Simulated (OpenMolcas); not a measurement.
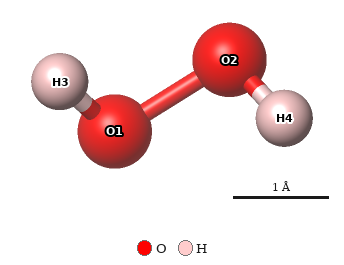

The structure (ball-and-stick view, seen at a tilt; atoms are numbered from 1 in the order of the input). Bond lengths as drawn: H–O 0.96 Å and O–O 1.43 Å.

H2O2 (charge +1): single-point calculation (part 1 of 2)

- system: H2O2, charge +1, multiplicity 2
- method: MRCI/STO-3G (OpenMolcas 26.06)

The geometry is that of the parent species in another charge or spin state. The geometry comes from this level: PBE0-D4/def2-TZVP.

The input:
```
* H2O2 MRCI

&GATEWAY
 BasLib
 $CurrDir
 Coord
 geom.xyz
 Basis
 STO-3G
 Group
 NoSym

&SEWARD

&RASSCF
 FileOrb
 $CurrDir/step2.RasOrb
 Spin
 2
 Nactel
 3 0 0
 Inactive
 7
 Ras2
 3
 OrbListing
 Nothing
 OrbAppear
 Compact

&MOTRA
 LumOrb
 Frozen
 2

&GUGA
 Electrons
 13
 Spin
 2
 Inactive
 5
 Active
 3
 CIAll
 1

&MRCI
 SDCI
```

File geom.xyz:
```
4

O     -0.486800    -0.581100     0.030600
O      0.048300     0.728400     0.206900
H      0.186400    -1.117000     0.467400
H      0.252100     0.969800    -0.704900
```

Launch command:
```bash
export MOLCAS_MEM=1860
pymolcas step5.inp > step5.log
```

The program's output:
```
--- Start Module: gateway ---

                                              &GATEWAY

                       available to each process: 1.9 GB of memory, 1 thread

 Basis Set     1 Label: O.STO-3G
 Basis set is read from library:.
 basistype.tbl is not found

 Basis Set     2 Label: H.STO-3G
 Basis set is read from library:.
 basistype.tbl is not found

++    Symmetry information:
      ---------------------

                    Character Table for C1

                             E
                    a        1  x, y, xy, Rz, z, xz, Ry, yz, Rx, I
--

++    Basis set information:
      ----------------------

      Basis set label: O.STO-3G.........

      Electronic valence basis set:
      ------------------
      Associated Effective Charge   8.000000 au
      Associated Actual Charge      8.000000 au
      Nuclear Model: Point charge

      Shell  nPrim  nBasis  Cartesian Spherical Contaminant
         s       6       2        X
         p       3       1        X

      Basis set label: H.STO-3G.........

      Electronic valence basis set:
      ------------------
      Associated Effective Charge   1.000000 au
      Associated Actual Charge      1.000000 au
      Nuclear Model: Point charge

      Shell  nPrim  nBasis  Cartesian Spherical Contaminant
         s       3       1        X
--

++    Molecular structure info:
      -------------------------

                    ************************************************
                    **** Cartesian Coordinates / bohr, angstrom ****
                    ************************************************

     Center  Label                x              y              z                     x              y              z
        1      O1              -0.919919      -1.098120       0.057826             -0.486800      -0.581100       0.030600
        2      O2               0.091274       1.376477       0.390984              0.048300       0.728400       0.206900
        3      H3               0.352245      -2.110824       0.883258              0.186400      -1.117000       0.467400
        4      H4               0.476400       1.832656      -1.332068              0.252100       0.969800      -0.704900

                    ***************************************
                    *    InterNuclear Distances / bohr    *
                    ***************************************

               1 O1            2 O2            3 H3            4 H4
    1 O1       0.000000
    2 O2       2.693906        0.000000
    3 H3       1.823543        3.531530        0.000000
    4 H4       3.531425        1.823549        4.524834        0.000000

                    *******************************************
                    *    InterNuclear Distances / angstrom    *
                    *******************************************

               1 O1            2 O2            3 H3            4 H4
    1 O1       0.000000
    2 O2       1.425554        0.000000
    3 H3       0.964977        1.868805        0.000000
    4 H4       1.868749        0.964981        2.394439        0.000000

                    **************************************
                    *    Valence Bond Angles / degree    *
                    **************************************
                          Atom centers                 Phi
                      2 O2       1 O1       3 H3       101.09
                      1 O1       2 O2       4 H4       101.08

           ***************************************************************
           *              Valence Dihedral Angles / degree               *
           ***************************************************************
                    Atom centers                       Phi1     Phi2     Theta
           3 H3       1 O1       2 O2       4 H4        101.09   101.08   113.39
--

            Nuclear Potential Energy             37.28311876 au

--- Stop Module: gateway /rc=_RC_ALL_IS_WELL_ ---

--- Start Module: seward ---

                                              &SEWARD

                       available to each process: 1.9 GB of memory, 1 thread

               SEWARD will generate:
                  Multipole Moment integrals up to order  2
                  Kinetic Energy integrals
                  Nuclear Attraction integrals (point charge)
                  One-Electron Hamiltonian integrals
                  Velocity integrals
                  Orbital angular momentum around ( -0.3652   0.1227   0.1978 )
                  Velocity quadrupole around ( -0.3652   0.1227   0.1978 )
                  Two-Electron Repulsion integrals

                   Integrals are discarded if absolute value <: 1.00E-14
                   Integral cutoff threshold is set to       <: 1.00E-16

            Nuclear Potential Energy             37.28311876 au

      Basis set specifications :
      Symmetry species         a
      Basis functions           12

--- Stop Module: seward /rc=_RC_ALL_IS_WELL_ ---
--- Module seward spent 1 second ---

--- Start Module: rasscf ---

                                              &RASSCF

                       available to each process: 1.9 GB of memory, 1 thread

      Header of the ONEINT file:
      --------------------------

      OrdInt status: non-squared

      Cartesian coordinates in angstrom:
      -----------------------------------------------------
      No.  Label        X            Y            Z
      -----------------------------------------------------
       1   O1        -0.48680000  -0.58110000   0.03060000
       2   O2         0.04830000   0.72840000   0.20690000
       3   H3         0.18640000  -1.11700000   0.46740000
       4   H4         0.25210000   0.96980000  -0.70490000
      -----------------------------------------------------
      Nuclear repulsion energy =   37.28311876

++    Wave function specifications:
      -----------------------------

      Number of closed shell electrons          14
      Number of electrons in active shells       3
      Max number of holes in RAS1 space          0
      Max nr of electrons in RAS3 space          0
      Number of inactive orbitals                7
      Number of active orbitals                  3
      Number of secondary orbitals               2
      Spin quantum number                      0.5
      State symmetry                             1
--

++    Orbital specifications:
      -----------------------

      Symmetry species                           1
                                                 a
      Frozen orbitals                            0
      Inactive orbitals                          7
      Active orbitals                            3
      RAS1 orbitals                              0
      RAS2 orbitals                              3
      RAS3 orbitals                              0
      Secondary orbitals                         2
      Deleted orbitals                           0
      Number of basis functions                 12
--

++    CI expansion specifications:
      ----------------------------

      Number of CSFs                             8
      Number of determinants                     9
      Number of root(s) required                 1
      Root chosen for geometry opt.              1
      CI root used                               1

      highest root included in the CI            1
      max. size of the explicit Hamiltonian      8
--

++    Optimization specifications:
      ----------------------------

      RASSCF algorithm: Conventional
      Maximum number of macro iterations       200
      Maximum number of SX iterations          100
      Threshold for RASSCF energy            1.000E-08
      Threshold for max MO rotation          1.000E-01
      Threshold for max BLB element          1.000E-04
      Level shift parameter                  5.000E-01
      Make Quasi-Newton update
--

      The MO-coefficients are taken from the file:
      step2.RasOrb
      Title: RASSCF average (pseudo-natural) orbitals

      Total molecular charge    1.00

      ************************************************************************************************************************
      *                                            Wave function control section                                             *
      ************************************************************************************************************************

                                         RASSCF iterations: Energy and convergence statistics
                                         ----------------------------------------------------

          iter iter root      energy       change     param      element    value   shift minimum  type update hh:mm:ss
 Nr of preliminary CI iterations:   1
        1   1    3    1  -148.50265748    0.00E+00   9.21E-06    6  10 1 -1.64E-05   0.31   0.00    SX    NO    0:00:00
        2   1    3    1  -148.50265748   -3.52E-10   6.03E-06    6  10 1 -9.55E-06   0.31   0.00    SX    NO    0:00:00
        3   1    3    1  -148.50265748   -1.05E-10   4.09E-06    6  10 1 -5.67E-06   0.31   0.00    SX    NO    0:00:00
        4   1    3    1  -148.50265748   -3.85E-11   2.88E-06    6  10 1 -3.40E-06   0.31   0.00    SX    NO    0:00:00
      Convergence after  4 iterations
        5   1    3    1  -148.50265748   -1.62E-11   2.88E-06    6  10 1 -2.08E-06   0.31   0.00    SX    NO    0:00:00

      ************************************************************************************************************************
                                                      Wave function printout:
                       occupation of active orbitals, and spin coupling of open shells (u,d: Spin up or down)
      ************************************************************************************************************************

      Note: transformation to natural orbitals
      has been made, which may change the order of the CSFs.

      printout of CI-coefficients larger than  0.05 for root  1
      energy=    -148.502657
      conf/sym  111     Coeff  Weight
             1  2u0  -0.98219 0.96469
             4  udu   0.05933 0.00352
             8  0u2  -0.17089 0.02921

      Natural orbitals and occupation numbers for root  1
      sym 1:   1.934344   1.000922   0.064734

      ************************************************************************************************************************
      *                                                    Final results                                                     *
      ************************************************************************************************************************

++    Final optimization conditions:
      ------------------------------

      Average CI energy                            -148.50265748
      RASSCF energy for state  1                   -148.50265748
      Super-CI energy                                -0.00000000
      RASSCF energy change                           -0.00000000
      Max change in MO coefficients               1.817E-06
      Max non-diagonal density matrix element     2.881E-06
      Maximum BLB matrix element                 -2.076E-06
      (orbital pair   6,  10 in symmetry   1)
      Norm of electronic gradient            2.700E-06
--

      Final state energy(ies):
      ------------------------

::    RASSCF root number  1 Total energy:   -148.50265748
      Von Neumann Entropy (Root   1) =  0.70657

      Mulliken population analysis for root number:  1
      -----------------------------------------------

++    Molecular charges:
      ------------------

      Mulliken charges per centre
      ---------------------------

                O1      O2      H3      H4
      Total    7.7640  8.0342  0.5554  0.6464

      N-E      0.2360 -0.0342  0.4446  0.3536

      Total electronic charge=   17.000000

      Total            charge=    1.000000
--

      Expectation values of various properties for root number:  1
      -----------------------------------------------------------

++    Molecular properties:
      ---------------------

      Charge (e):
                      =    1.0000
      Dipole Moment (debye):
      Origin of the operator (angstrom)=   -0.1933    0.0649    0.1047
                   X=  1.5087E+00               Y= -1.8613E+00               Z= -8.9367E-01           Total=  2.5572E+00
      Center of Charge (angstrom)
                     X=    0.12084346               Y=   -0.32258975               Z=   -0.08138434
      Quadrupole Moment (debye*angstrom):
      Origin of the operator (angstrom)=   -0.1933    0.0649    0.1047
                  XX= -9.0430E+00              XY= -2.9420E-01              XZ= -7.4153E-01              YY= -4.6979E+00
                  YZ= -2.6295E+00              ZZ= -7.7075E+00
      In traceless form (debye*angstrom)
                  XX= -2.8403E+00              XY= -4.4130E-01              XZ= -1.1123E+00              YY=  3.6774E+00
                  YZ= -3.9443E+00              ZZ= -8.3703E-01
--

      Mulliken spin population analysis for root number:  1
      ---------------------------------------------------

++    Molecular charges:
      ------------------

      Mulliken spin population per centre
      ---------------------------

                O1      O2      H3      H4
      Total    0.9960 -0.0064  0.0007  0.0097

      Total electronic spin=    1.000000
--

      Average orbitals are written to the RASORB file
      Natural orbitals for root   1 are written to the RASORB.1 file
      Spin density orbitals for root   1 are written to the SPDORB.1 file

--- Stop Module: rasscf /rc=_RC_ALL_IS_WELL_ ---

--- Start Module: motra ---

                                               &MOTRA

                       available to each process: 1.9 GB of memory, 1 thread

      *** WARNING: Default frozen orbitals is overwritten by user input.
      *** Default values:   2

      Header of the integral files:

      Header of MO coefficients source file:
      * RASSCF average (pseudo-natural) orbitals

      Cartesian coordinates in angstrom:
      -----------------------------------------------------
      No.  Label        X            Y            Z
      -----------------------------------------------------
       1   O1        -0.48680000  -0.58110000   0.03060000
       2   O2         0.04830000   0.72840000   0.20690000
       3   H3         0.18640000  -1.11700000   0.46740000
       4   H4         0.25210000   0.96980000  -0.70490000
      -----------------------------------------------------
      Nuclear repulsion energy =   37.28311876

      Orbital specifications:
      -----------------------

      Symmetry species:              1
      Number of basis functions:    12
      Frozen orbitals:               2
      Deleted orbitals:              0
      Number of orbitals used:      10

       SYMMETRY  BASIS FUNCTIONS       ORBITALS      INTEGRALS   CPU(SEC)  I/O(SEC)
        1 1 1 1   12  12  12  12    10  10  10  10        1540       0.00      0.00

       TOTAL CPU TIME(SEC)    0.00TOTAL I/O TIME(SEC)    0.00

--- Stop Module: motra /rc=_RC_ALL_IS_WELL_ ---

--- Start Module: guga ---

                                               &GUGA
```

Cost: the OpenMolcas run behind this (4 atoms in its input) took 3.6 s (wall time) on one thread of Intel Xeon Platinum 8259CL (Skylake/Cascade Lake). The host was shared with other jobs, which can slow a run.
